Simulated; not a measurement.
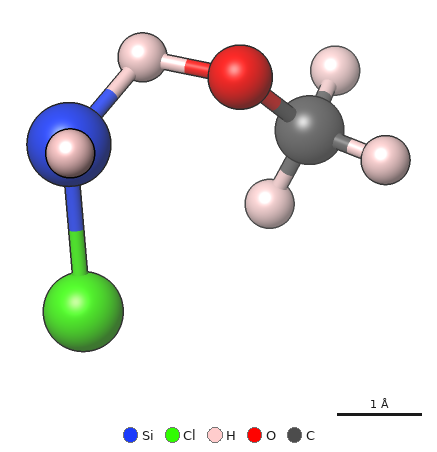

Starting structure of CH$_{5}$ClOSi (coarse preliminary run). Style: ball-and-stick. Shown at a tilt.

The reaction that was planned forms Si1–H3, Si1–O4 and breaks H3–O4 (atoms numbered from 1 in input order).

All numbers below come from RKS PBE0-D4/def2-SVP.

Input
```yaml
crystal:
  periodic: [false, false, false]
  atoms:
    - {symbol: Si, position_ang: [-1.120743, -0.394046, -1.375388]}
    - {symbol: Cl, position_ang: [0.598057, -1.399034, -1.985030]}
    - {symbol: H, position_ang: [-0.913635, 0.859942, -0.467187]}
    - {symbol: O, position_ang: [-0.618410, 0.310817, 0.656602]}
    - {symbol: C, position_ang: [0.742595, 0.504194, 0.962180]}
    - {symbol: H, position_ang: [-2.036822, -1.522010, -0.987559]}
    - {symbol: H, position_ang: [1.418385, 0.227288, 0.132296]}
    - {symbol: H, position_ang: [0.992963, -0.140656, 1.820603]}
    - {symbol: H, position_ang: [0.937610, 1.553405, 1.243483]}
basis:
  gaussian: {orbitals: def2-SVP}
hamiltonian: {xc: pbe0, dispersion: d4}
saddle:
  f_tol: 0.04
  max_steps: 70
  order_check: false
  mode_guess:
    - [0.3600, 1.1219, 1.5014]
    - [0.0000, 0.0000, 0.0000]
    - [-0.3623, -0.3755, -1.4558]
    - [0.0023, -0.7464, -0.0456]
    - [0.0000, 0.0000, 0.0000]
    - [0.0000, 0.0000, 0.0000]
    - [0.0000, 0.0000, 0.0000]
    - [0.0000, 0.0000, 0.0000]
    - [0.0000, 0.0000, 0.0000]
```

### Predict the outcome.

The search converged after 22 steps with a largest force component of 0.0014 eV/Å and a curvature of −15.95 eV/Å² along the mode that it followed. The largest move after the best rigid fit is that of H8, 0.43 Å. Largest moves by element: H 0.43 Å, O 0.36 Å, Si 0.19 Å, Cl 0.10 Å, C 0.06 Å. Near-neighbour distances that change, for instance: Si1–O4 2.209 → 1.860 Å, Si1–H3 1.562 → 1.636 Å, Si1–Cl2 2.082 → 2.097 Å, O4–C5 1.408 → 1.418 Å. Bond angles that change, for instance: H3–Si1–H6 122.2° → 133.9°, O4–C5–H9 110.9° → 108.7°.

The structure at the end:

```xyz
9

Si   -1.1248   -0.4491   -1.1888
Cl    0.5982   -1.4216   -1.8825
H    -0.9096    1.1042   -0.7207
O    -0.5610    0.4613    0.3317
C     0.7347    0.4760    0.9080
H    -1.9478   -1.5943   -0.6595
H     1.5235    0.4763    0.1389
H     0.8569   -0.4229    1.5326
H     0.8300    1.3701    1.5402
```

After the run, drawn alike:

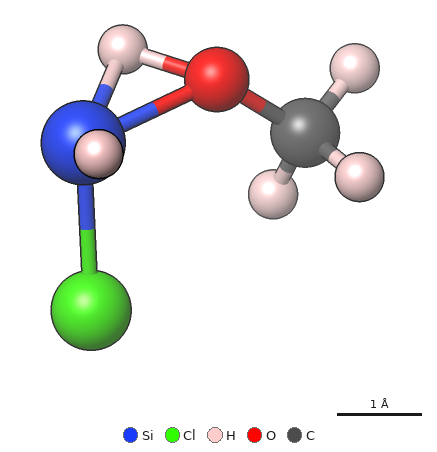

The run behind this (9 atoms in its input) took 64 s on 4 threads (processor not recorded). The program was a development build.
